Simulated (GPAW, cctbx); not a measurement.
# Where the spherical-atom model fails for CaO

CaO (space group Fm3̄m, No. 225); a = 4.838 Å. X-ray intensities were simulated from a density by PBE in GPAW (a 550 eV cutoff and 7 × 7 × 7 k-points), with known thermal motion and noise (60,000 counts for the strongest reflection, and 1 % on top), and then refined in cctbx with spherical atoms, as is usual. The goodness of fit tells how far the misfit exceeds the noise, for three ranges of the data; d is the spacing of the reflecting planes.

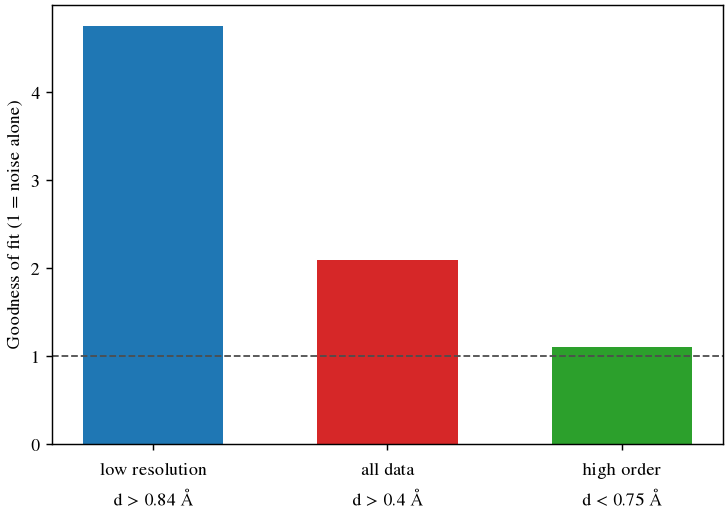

With the low-resolution data alone the goodness of fit is 4.7, with the high-order data 1.1. Electrons moved by bonding scatter mostly to low angles, and spherical atoms can't follow them there. In all three fits the displacement parameters stay within 5 % or three standard uncertainties of the true ones.

| data | unique reflections | goodness of fit | R1 (%) |
| --- | --- | --- | --- |
| low resolution | 12 | 4.75 | 0.74 |
| all data | 71 | 2.09 | 0.46 |
| high order | 55 | 1.10 | 0.27 |

Measured cost of the runs behind these results (CaO), on shared hosts:

| program | run | level | atoms | k-mesh | cutoff | hardware | runs | wall time |
| --- | --- | --- | --- | --- | --- | --- | --- | --- |
| GPAW | SCF and density | PBE | 2 | 7×7×7 | 550 eV | 4 MPI ranks of Arm Neoverse V1 | 1 | 5.1 s |
| cctbx | simulated reflections | – | – | – | – | 1 thread of Arm Neoverse V1 | 1 | 0.36 s |
| cctbx | refinement | – | – | – | – | 1 thread of Arm Neoverse V1 | 3 | 0.39 to 0.43 s each |

Each time is that of one step. Some steps read the files of earlier runs, which need not all be listed here.
